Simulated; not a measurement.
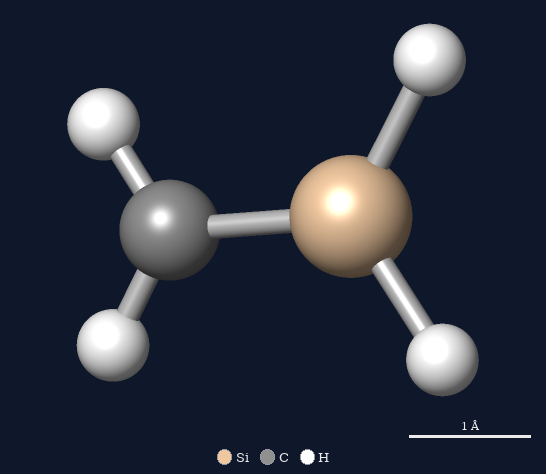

A ball-and-stick model of a molecule.

**Count the atoms of each element.**

CH4Si, 6 atoms: 1 carbon, 4 hydrogen and 1 silicon.

**How many bonds of each kind are drawn?**

2 C–H, 2 Si–H, 1 C–Si. Sticks follow a distance rule.

**How many atoms are distinct by symmetry?**

4: 1 Si, 1 C, 2 H, 2 H.

**What is the point group of this geometry?**

C2v.

The parts below concern this one geometry. Atoms keep their numbers from picture to picture. The geometry was computed by an optimisation with PBE0-D4/def2-TZVP.

### Geometry

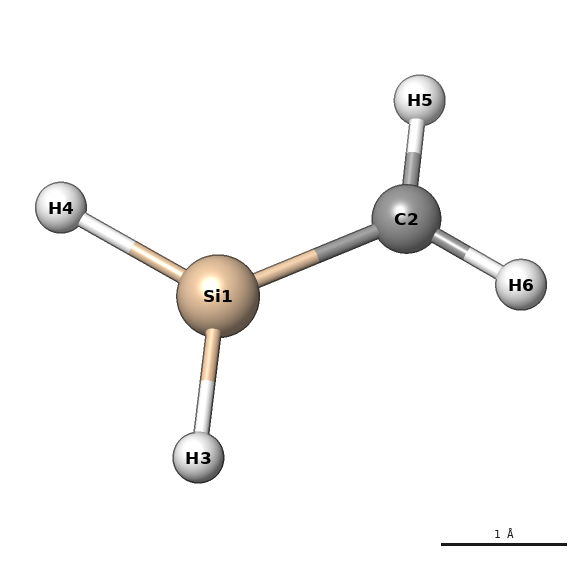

The atoms are numbered.

What are the angles C2–Si1–H3, H3–Si1–H4, Si1–C2–H5, H5–C2–H6?

| angle | degrees |
| --- | --- |
| C2–Si1–H3 | 122.6 |
| H3–Si1–H4 | 114.7 |
| Si1–C2–H5 | 122.1 |
| H5–C2–H6 | 115.7 |

### Vibrations

Harmonic vibrations computed with RKS PBE0-D4/def2-TZVP at a stationary point of the same level.

**How many vibrational modes are there, and where do they lie?**

12 modes: 471, 479, 732, 776, 824, 934, 1006, 1387, 2265, 2286, 3168, 3260 cm⁻¹.

### Dipole moment

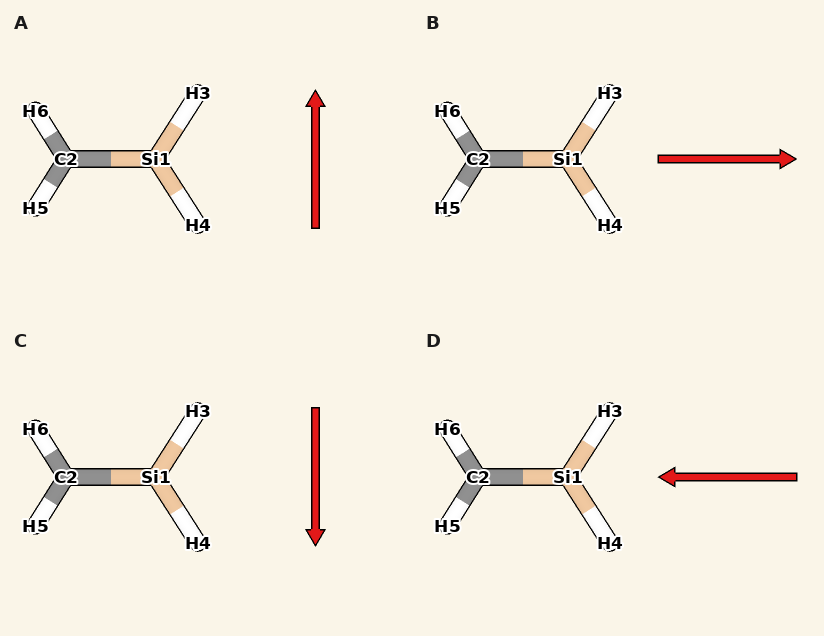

The same molecule four times, each with an arrow. Method: RKS PBE0-D4/def2-TZVP.

**Which arrow points along the dipole moment, from the negative to the positive end?**

B. The dipole moment is 0.75 D; it points from the side of H5, H6 to the side of H3, H4 (the outermost atoms at the two ends).

### Charges

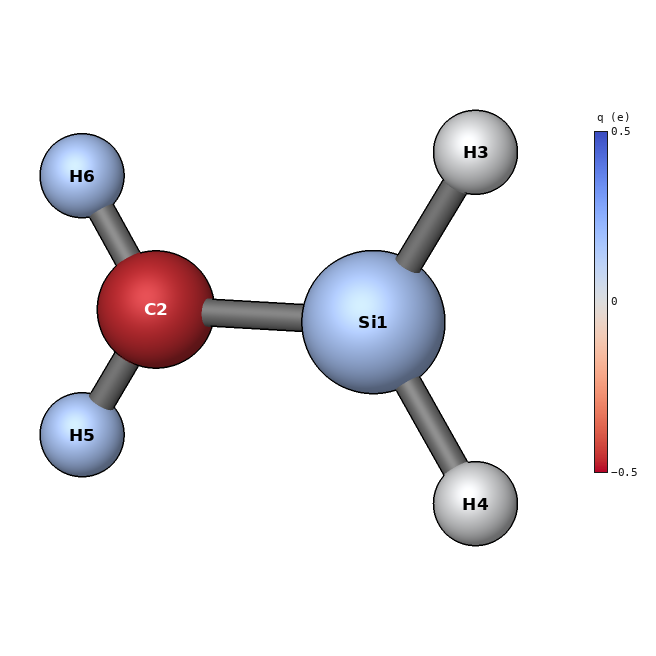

Atoms are coloured by their Mulliken charges. Method: RKS PBE0-D4/def2-TZVP.

Give the Mulliken charges atom by atom.

```
atom  value (e)
 Si1       0.15
  C2      −0.46
  H3       0.01
  H4       0.01
  H5       0.15
  H6       0.15
```

Mulliken values depend strongly on the basis set and can even reverse the polarity of a bond.

Wall time of the runs with 6 atoms in the input: PBE0-D4/def2-TZVP relaxation, 2.9 s; PBE0-D4/def2-TZVP vibrational analysis, 11 s. They ran on 4 threads of Arm Neoverse V2. Launch command: `dft run in.yaml --threads 4 --pin off --events-out ev --progress --plain --max-ram 9574MiB`. This isn't a like-for-like benchmark. The hosts were shared, so the times are rough. The program was a development build.
